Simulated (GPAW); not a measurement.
## RhI3 monolayer: work function by functional and basis

Wanted: work functions and dipole of RhI3 monolayer, with the cost of each level. Where a layer proves gapped, the work function hangs on where the smearing puts the Fermi level, and the band edges take its place.

Calculated with GPAW 26.7.0; GPAW, PAW setups; layer in a repeated cell with vacuum, relaxation of atoms and in-plane cell, in the first sound run; inputs show where later runs differ.

## (1) The structure

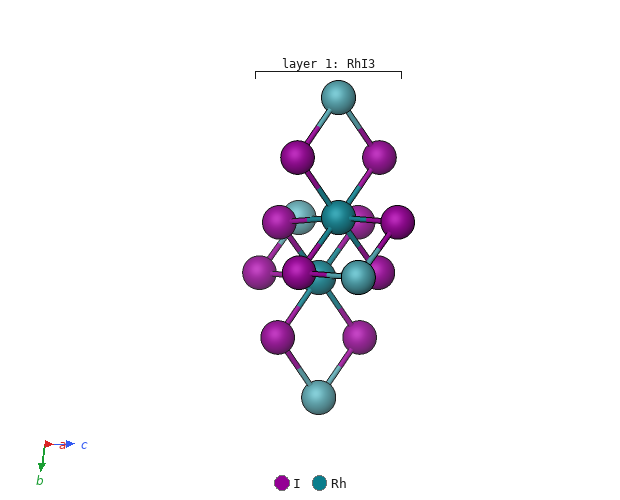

The starting structure, seen from the side, with the c axis across the page (iodine purple, rhodium blue). Some periodic images of atoms are drawn too.

The cell holds 8 atoms: 6 I and 2 Rh. Its edges and angles: a = 6.976 Å, b = 6.976 Å, c = 21.181 Å, α = 90.0°, β = 90.0°, γ = 120.0°. Vacuum lies along c.

## (2) Relaxing the atoms

The atoms are relaxed first, since the surface dipole, and with it the work function, follows the positions of the outer layers.

The input, run.py:

```python
import json
import numpy as np
from ase import Atoms
from ase.filters import FrechetCellFilter
from ase.optimize import BFGS
from gpaw import GPAW, PW

slab = Atoms(
    ['I', 'I', 'I', 'Rh', 'Rh', 'I', 'I', 'I'],
    positions=[
        [4.46496, 0.00000, 9.00000],
        [-2.23248, 3.86677, 9.00000],
        [1.25577, 2.17506, 9.00000],
        [-0.00000, 4.02788, 10.59064],
        [3.48825, 2.01394, 10.59064],
        [2.51154, 0.00000, 12.18128],
        [-1.25577, 2.17506, 12.18128],
        [2.23248, 3.86677, 12.18128]],
    cell=[[6.9765, 0.0, 0.0], [-3.48825, 6.04183, 0.0], [0.0, 0.0, 21.1813]],
    pbc=[True, True, True])

slab.calc = GPAW(mode=PW(600), xc='PBE', kpts={'size': (6, 6, 1), 'gamma': True},
                 occupations={'name': 'fermi-dirac', 'width': 0.05}, nbands='160%',
                 convergence={'density': 1e-05}, maxiter=200,
                 symmetry={'tolerance': 1e-3}, txt='slab.txt')
result = {}
# The in-plane cell is free; stress needs a cell that repeats along all three vectors
path = []
opt = BFGS(FrechetCellFilter(slab, mask=[1, 1, 0, 0, 0, 1]), maxstep=0.2)
opt.attach(lambda: path.append((slab.get_potential_energy(), slab.positions.tolist(), slab.get_forces().tolist())))
result['relaxed'] = bool(opt.run(fmax=0.02, steps=45))
result['path'] = path
result['cell'] = slab.cell.tolist()
print('in-plane lattice', slab.cell.cellpar().round(4)[[0, 1, 5]])
energy = slab.get_potential_energy()
fermi = slab.calc.get_fermi_level()
v = slab.calc.get_electrostatic_potential().mean((0, 1)) - fermi
n = slab.calc.get_pseudo_density().mean((0, 1))
L = slab.cell[2, 2]
z = np.arange(len(v)) * L / len(v)
low, high = slab.positions[:, 2].min(), slab.positions[:, 2].max()
below, above = np.interp([low - 6.8, high + 6.8], z, v)
slopes = [np.interp(x, z, np.gradient(v, z)) for x in (low - 6.8, high + 6.8)]
eps = np.array([[slab.calc.get_eigenvalues(k, s) for k in range(len(slab.calc.get_ibz_k_points()))]
                for s in range(slab.calc.get_number_of_spins())]) - fermi
top, bottom = eps[eps < 0].max(), eps[eps > 0].min()
dipole = slab.get_dipole_moment()[2]
print(f'energy {energy:.4f} eV, Fermi level {fermi:.4f} eV, dipole {dipole:.5f} e A')
print(f'potential 6.8 A off the faces, from the Fermi level: lower {below:.4f} eV, upper {above:.4f} eV')
print(f'slope of the potential there: lower {slopes[0]:.5f}, upper {slopes[1]:.5f} eV/A')
print(f'nearest levels on the mesh: {top:.4f} and {bottom:.4f} eV')
print('magnetic moment', round(slab.get_magnetic_moment(), 3))
result.update(energy=energy, fermi=fermi, dipole=dipole, below=below, above=above, slopes=slopes, edges=[top, bottom],
              z=z.tolist(), v=v.tolist(), n=n.tolist(), positions=slab.positions.tolist(),
              forces=slab.get_forces(apply_constraint=False).tolist(), moments=slab.get_magnetic_moments().tolist())
json.dump(result, open('result.json', 'w'))
```

Started as:

```bash
$ OMP_NUM_THREADS=1 OPENBLAS_NUM_THREADS=1 python run.py
```

What it wrote:

```text
Step          Energy          fmax
BFGS:    0      -25.577466        0.521709
BFGS:    1      -25.603237        0.462234
BFGS:    2      -25.688141        0.118991
BFGS:    3      -25.690077        0.093544
BFGS:    4      -25.691158        0.088099
BFGS:    5      -25.697409        0.063049
BFGS:    6      -25.699512        0.038806
BFGS:    7      -25.700124        0.018986
in-plane lattice [  6.9462   6.9462 120.    ]
energy -25.7001 eV, Fermi level -2.0970 eV, dipole -0.00017 e A
potential 6.8 A off the faces, from the Fermi level: lower 4.9765 eV, upper 4.9771 eV
slope of the potential there: lower -0.00018, upper -0.00011 eV/A
nearest levels on the mesh: -0.6182 and 0.6303 eV
magnetic moment 0.0
```

It took 25 min on 1 thread of Intel Xeon Platinum 8488C (Sapphire Rapids), shared host; peak memory 1.2 GiB.

This step gave:

* dipole along the normal: -1.69e-4 e·Å
* levels nearest the Fermi level on the mesh: -0.6182, 0.6303 eV from the Fermi level

Electrostatic potential energy of an electron (without an applied field's), less the Fermi level, planar mean against z:

```
z (Å)  electrostatic potential energy of an electron (without an applied field's), less the Fermi level, planar mean (eV)
    0                                                                                                                4.98
    2                                                                                                                4.98
    4                                                                                                                4.98
    6                                                                                                                4.97
    8                                                                                                                2.57
   10                                                                                                               -2.65
   12                                                                                                               -15.3
   14                                                                                                                4.75
   16                                                                                                                4.98
   18                                                                                                                4.98
   20                                                                                                                4.98
```

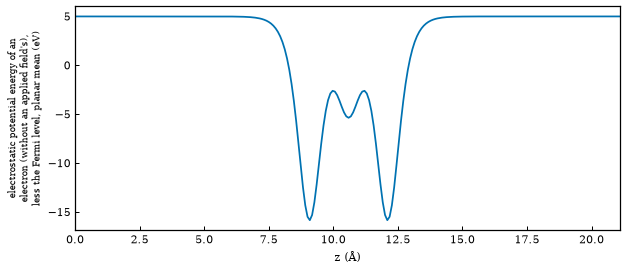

Electrostatic potential energy of an electron (without an applied field's), less the Fermi level, planar mean against z.

The pseudo valence density, planar mean oscillates, so the rows of the table below give means over windows of 1 Å about each position, cut where the curve ends. Its maxima inside the range that stand out by 2 % of the span (Å: e/Å³): 8.6: 0.270, 10.6: 0.847, 12.5: 0.270. Its minima: 9.0: 0.141, 12.2: 0.141.

The pseudo valence density, planar mean by z; means over each step:

```
z (Å)  pseudo valence density, planar mean (e/Å³)
    5                                      2.8e-5
    6                                      4.9e-4
    7                                     0.00903
    8                                       0.122
    9                                       0.218
   10                                       0.441
   11                                       0.525
   12                                       0.230
   13                                       0.162
   14                                      0.0153
   15                                      8.2e-4
   16                                      4.7e-5
```

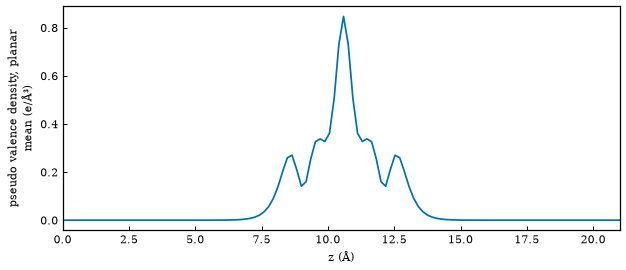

Pseudo valence density, planar mean, plotted against z.

The relaxation lowered the energy of the cell by 0.123 eV (energies extrapolated to zero smearing; the optimiser's log prints free energies). The largest force left on a free atom is 0.0051 eV/Å.

## (3) Plane waves, PBE

The work function is the vacuum plateau of the electrostatic potential less the Fermi level; a dipole layer lets the two faces have plateaus of their own.

This step: GPAW, PAW setups; slab in vacuum (GPAW 26.7.0).

The cell differs from the one that the last finished run ended in (c 21.181 → 21.031 Å).

The input, run.py:

```python
import json
import numpy as np
from ase import Atoms
from gpaw import GPAW, PW

slab = Atoms(
    ['I', 'I', 'I', 'Rh', 'Rh', 'I', 'I', 'I'],
    positions=[
        [4.45957, -0.00000, 9.00000],
        [-2.22979, 3.86211, 9.00000],
        [1.24331, 2.15349, 9.00000],
        [-0.00000, 4.01039, 10.51545],
        [3.47310, 2.00519, 10.51545],
        [2.48663, 0.00000, 12.03089],
        [-1.24331, 2.15349, 12.03089],
        [2.22979, 3.86211, 12.03089]],
    cell=[[6.9462, -0.0, 0.0], [-3.4731, 6.01559, 0.0], [0.0, 0.0, 21.0309]],
    pbc=[True, True, False])

slab.calc = GPAW(mode=PW(400), xc='PBE', kpts={'size': (6, 6, 1), 'gamma': True},
                 occupations={'name': 'fermi-dirac', 'width': 0.05}, nbands='160%',
                 convergence={'density': 1e-05}, maxiter=200,
                 poissonsolver={'dipolelayer': 'xy'},
                 symmetry={'tolerance': 1e-3}, txt='slab.txt')
result = {}
energy = slab.get_potential_energy()
fermi = slab.calc.get_fermi_level()
v = slab.calc.get_electrostatic_potential().mean((0, 1)) - fermi
n = slab.calc.get_pseudo_density().mean((0, 1))
L = slab.cell[2, 2]
z = np.arange(len(v)) * L / len(v)
low, high = slab.positions[:, 2].min(), slab.positions[:, 2].max()
below, above = np.interp([low - 6.8, high + 6.8], z, v)
slopes = [np.interp(x, z, np.gradient(v, z)) for x in (low - 6.8, high + 6.8)]
eps = np.array([[slab.calc.get_eigenvalues(k, s) for k in range(len(slab.calc.get_ibz_k_points()))]
                for s in range(slab.calc.get_number_of_spins())]) - fermi
top, bottom = eps[eps < 0].max(), eps[eps > 0].min()
dipole = slab.get_dipole_moment()[2]
print(f'energy {energy:.4f} eV, Fermi level {fermi:.4f} eV, dipole {dipole:.5f} e A')
print(f'potential 6.8 A off the faces, from the Fermi level: lower {below:.4f} eV, upper {above:.4f} eV')
print(f'slope of the potential there: lower {slopes[0]:.5f}, upper {slopes[1]:.5f} eV/A')
print(f'nearest levels on the mesh: {top:.4f} and {bottom:.4f} eV')
print('magnetic moment', round(slab.get_magnetic_moment(), 3))
result.update(energy=energy, fermi=fermi, dipole=dipole, below=below, above=above, slopes=slopes, edges=[top, bottom],
              z=z.tolist(), v=v.tolist(), n=n.tolist(), positions=slab.positions.tolist(),
              forces=slab.get_forces(apply_constraint=False).tolist(), moments=slab.get_magnetic_moments().tolist())
json.dump(result, open('result.json', 'w'))
```

What it wrote:

```text
energy -25.6200 eV, Fermi level -2.0756 eV, dipole 0.00024 e A
potential 6.8 A off the faces, from the Fermi level: lower 4.9754 eV, upper 4.9767 eV
slope of the potential there: lower -0.00003, upper 0.00003 eV/A
nearest levels on the mesh: -0.6184 and 0.6307 eV
magnetic moment 0.0
```

It took 2.8 min on 1 thread; peak memory 0.48 GiB.

Numbers from this step:

- dipole along the normal: 2.38e-4 e·Å
- levels nearest the Fermi level on the mesh: -0.6184, 0.6307 eV from the Fermi level
- upper work function: 4.977 eV
- lower work function: 4.975 eV
- upper ionisation energy: 5.595 eV

Table of electrostatic potential energy of an electron (without an applied field's), less the Fermi level, planar mean by z:

```csv
z (Å),"electrostatic potential energy of an electron (without an applied field's), less the Fermi level, planar mean (eV)"
0,4.98
2,4.98
4,4.98
6,4.97
8,1.98
10,-2.78
12,-15.7
14,4.79
16,4.98
18,4.98
20,4.98
```

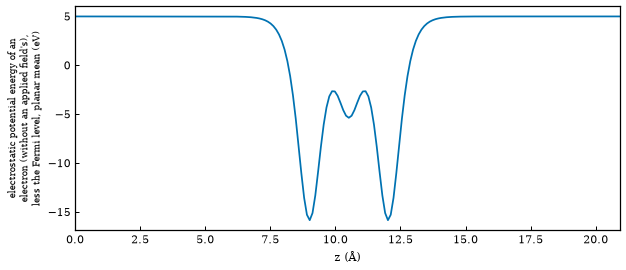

Electrostatic potential energy of an electron (without an applied field's), less the Fermi level, planar mean against z.

The pseudo valence density, planar mean oscillates, so the rows of the table below give means over windows of 2 Å about each position, cut where the curve ends. Its maxima inside the range that stand out by 2 % of the span (Å: e/Å³): 8.6: 0.268, 10.5: 0.847, 12.4: 0.268. Its minima: 9.0: 0.137, 12.0: 0.137.

Pseudo valence density, planar mean against z; means over each step:

```
z (Å)  pseudo valence density, planar mean (e/Å³)
    4                                      4.7e-6
    6                                     0.00141
    8                                       0.126
   10                                       0.456
   12                                       0.252
   14                                      0.0266
   16                                      8.5e-5
```

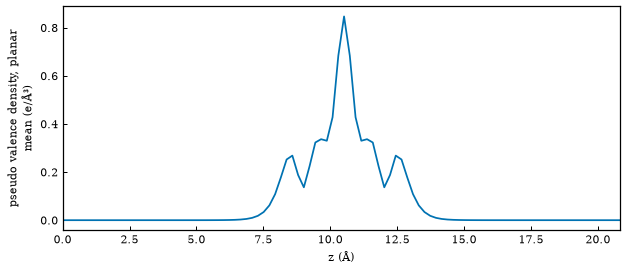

Pseudo valence density, planar mean against z.

The layer is gapped, so the Fermi level lies somewhere inside the gap, set by smearing and numerics, and these work functions are no property of the material; the band edges below the vacuum level are. The potential is flat to 3.1e-5 eV/Å where it is read, so the vacuum is wide enough.

## (4) Self-consistent run: xc = "RPBE"

The same geometry under RPBE, to see how far the functional moves the levels against the vacuum.

Changes to run.py since step 3:

```diff
@@ -19,3 +19,3 @@
 
-slab.calc = GPAW(mode=PW(400), xc='PBE', kpts={'size': (6, 6, 1), 'gamma': True},
+slab.calc = GPAW(mode=PW(400), xc='RPBE', kpts={'size': (6, 6, 1), 'gamma': True},
                  occupations={'name': 'fermi-dirac', 'width': 0.05}, nbands='160%',
```

What it wrote:

```text
energy -22.9169 eV, Fermi level -1.9882 eV, dipole 0.00024 e A
potential 6.8 A off the faces, from the Fermi level: lower 4.8898 eV, upper 4.8911 eV
slope of the potential there: lower -0.00003, upper 0.00003 eV/A
nearest levels on the mesh: -0.6303 and 0.6431 eV
magnetic moment 0.0
```

Run time: 2.8 min. Hardware: 1 thread; peak memory 0.48 GiB.

Numbers from this step:

| Quantity | Value |
| --- | --- |
| dipole along the normal | 2.35e-4 e·Å |
| levels nearest the Fermi level on the mesh | -0.6303, 0.6431 eV from the Fermi level |
| upper work function | 4.891 eV |
| lower work function | 4.890 eV |
| upper ionisation energy | 5.521 eV |

The electrostatic potential energy of an electron (without an applied field's), less the Fermi level, planar mean by z:

```
z (Å)  electrostatic potential energy of an electron (without an applied field's), less the Fermi level, planar mean (eV)
    0                                                                                                                4.89
    1                                                                                                                4.89
    2                                                                                                                4.89
    3                                                                                                                4.89
    4                                                                                                                4.89
    5                                                                                                                4.89
    6                                                                                                                4.88
    7                                                                                                                4.72
    8                                                                                                                1.89
    9                                                                                                               -15.9
   10                                                                                                               -2.88
   11                                                                                                               -3.01
   12                                                                                                               -15.8
   13                                                                                                                1.64
   14                                                                                                                4.70
   15                                                                                                                4.88
   16                                                                                                                4.89
   17                                                                                                                4.89
   18                                                                                                                4.89
   19                                                                                                                4.89
   20                                                                                                                4.89
```

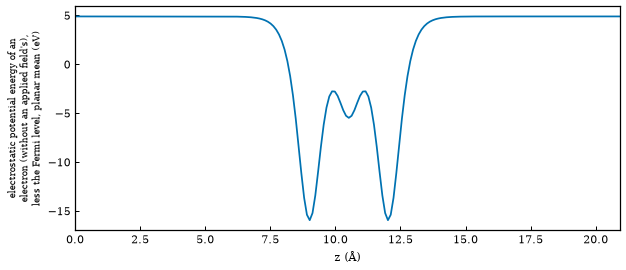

Electrostatic potential energy of an electron (without an applied field's), less the Fermi level, planar mean, plotted against z.

The pseudo valence density, planar mean oscillates, so the rows of the table below give means over windows of 2 Å about each position, cut where the curve ends. Its maxima inside the range that stand out by 2 % of the span (Å: e/Å³): 8.6: 0.268, 10.5: 0.847, 12.4: 0.268. Its minima: 9.0: 0.137, 12.0: 0.137.

Table of pseudo valence density, planar mean by z; means over each step:

| z (Å) | pseudo valence density, planar mean (e/Å³) |
| --- | --- |
| 4 | 5.2e-6 |
| 6 | 0.00142 |
| 8 | 0.126 |
| 10 | 0.456 |
| 12 | 0.252 |
| 14 | 0.0266 |
| 16 | 9.1e-5 |
| 18 | 0 |

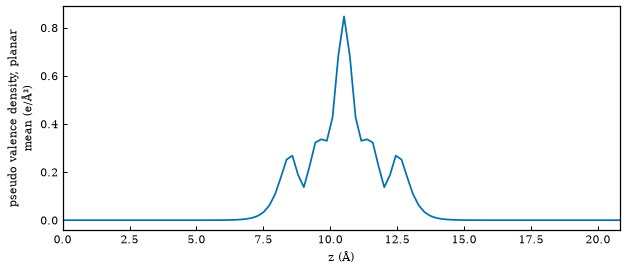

Pseudo valence density, planar mean, plotted against z.

Force by atom:

```
atom  x (eV/Å)  y (eV/Å)  z (eV/Å)   size
  I1     0.069     0.000    -0.194  0.206
  I2    -0.034     0.060    -0.194  0.206
  I3    -0.034    -0.060    -0.194  0.206
 Rh4     0.000     0.000     0.000  0.000
 Rh5     0.000     0.000     0.000  0.000
  I6    -0.069     0.000     0.194  0.206
  I7     0.034    -0.060     0.194  0.206
  I8     0.034     0.060     0.194  0.206
```

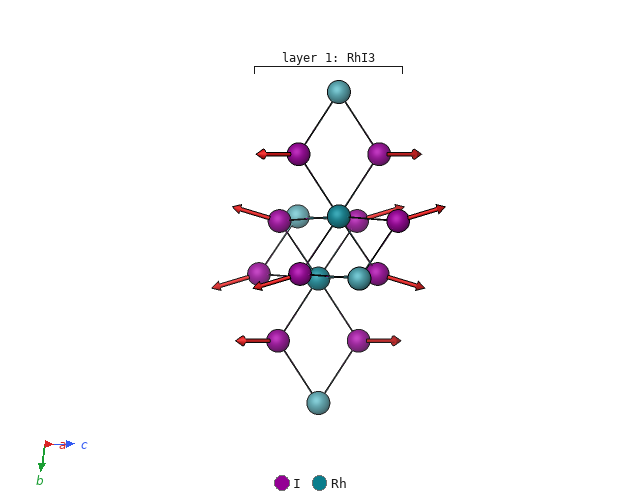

Force as arrows, the longest 0.206 eV/Å. Some periodic images of atoms are drawn too.

The highest filled level lies 0.630 eV under the Fermi level, so the ionisation energy from the upper face is 4.891 + 0.630 = 5.521 eV, against 5.595 eV in the base run.

## (5) OptPBE vdW: xc = "optPBE-vdW"

The same geometry under optPBE-vdW, to see how far the functional moves the levels against the vacuum (the van der Waals functionals take revPBE setups).

Changes to run.py since step 4:

```diff
@@ -19,3 +19,3 @@
 
-slab.calc = GPAW(mode=PW(400), xc='RPBE', kpts={'size': (6, 6, 1), 'gamma': True},
+slab.calc = GPAW(mode=PW(400), xc='optPBE-vdW', kpts={'size': (6, 6, 1), 'gamma': True},
                  occupations={'name': 'fermi-dirac', 'width': 0.05}, nbands='160%',
```

What it wrote:

```text
energy -144.1853 eV, Fermi level -2.2613 eV, dipole 0.00024 e A
potential 6.8 A off the faces, from the Fermi level: lower 5.2082 eV, upper 5.2094 eV
slope of the potential there: lower -0.00003, upper 0.00003 eV/A
nearest levels on the mesh: -0.6240 and 0.6392 eV
magnetic moment 0.0
```

The job ended after 3.9 min (1 thread; peak memory 1.1 GiB).

Numbers from this step:

| Item | Value |
| --- | --- |
| dipole along the normal | 2.36e-4 e·Å |
| levels nearest the Fermi level on the mesh | -0.6240, 0.6392 eV from the Fermi level |
| upper work function | 5.209 eV |
| lower work function | 5.208 eV |
| upper ionisation energy | 5.833 eV |

Electrostatic potential energy of an electron (without an applied field's), less the Fermi level, planar mean against z:

| z (Å) | electrostatic potential energy of an electron (without an applied field's), less the Fermi level, planar mean (eV) |
| --- | --- |
| 0 | 5.21 |
| 2 | 5.21 |
| 4 | 5.21 |
| 6 | 5.20 |
| 8 | 2.11 |
| 10 | -2.75 |
| 12 | -15.7 |
| 14 | 5.00 |
| 16 | 5.21 |
| 18 | 5.21 |
| 20 | 5.21 |

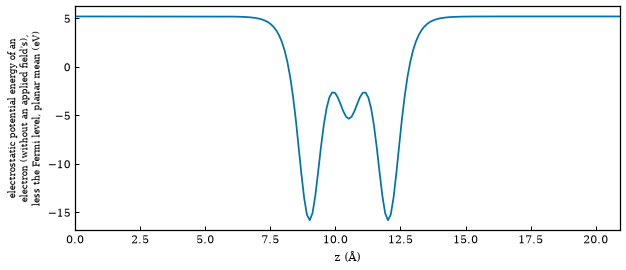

Electrostatic potential energy of an electron (without an applied field's), less the Fermi level, planar mean, plotted against z.

The highest filled level lies 0.624 eV under the Fermi level, so the ionisation energy from the upper face is 5.209 + 0.624 = 5.833 eV, against 5.595 eV in the base run.

(Part 1 of 2 ends here.)

[Logs are printed without paths, hosts, clocks, repeated set-up lines and the standing remarks that a program may print on its own settings, such as how far it seeks lower states.]

[Hosts, paths, dates, database ids (printed as entryN), source tags and the programs' standing remarks are cut or masked in the printed files.]
